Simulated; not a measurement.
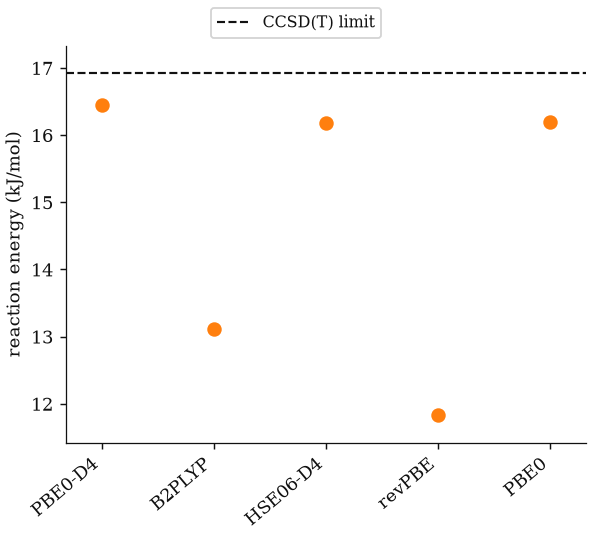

Electronic reaction energy of CH₆BNSi ([SiH3]B1CN1) + C₂H₅BCl₂ (CCB(Cl)Cl) → CH₃B₂Cl₂N (ClB(Cl)B1CN1) + C₂H₈Si (CC[SiH3]) (SMILES in brackets) at several levels (functionals in def2-TZVPP unless a basis is named), isolated molecules at PBE0-D4 triple-zeta geometries, minima by their frequencies, no zero-point or thermal terms. The line is frozen-core CCSD(T) at the basis limit (MP2 extrapolated from triple and quadruple zeta, plus CCSD(T) less MP2 in a smaller set). B2PLYP holds a correlation term that converges slowly with the basis, so part of the distance to the limit is basis error. No dispersion term is added to B2PLYP, revPBE and PBE0.

What range do the values span, the line included?

Answer. From 11.8 kJ/mol (revPBE) to 16.9 kJ/mol (CCSD(T) limit).

Give the values.

Answer.
| level | kJ/mol | less CCSD(T) limit |
| --- | --- | --- |
| PBE0-D4 | 16.4 | −0.5 |
| B2PLYP | 13.1 | −3.8 |
| HSE06-D4 | 16.2 | −0.7 |
| revPBE | 11.8 | −5.1 |
| PBE0 | 16.2 | −0.7 |
| CCSD(T) limit | 16.9 | 0.0 |

Note: one conformer of each flexible molecule.
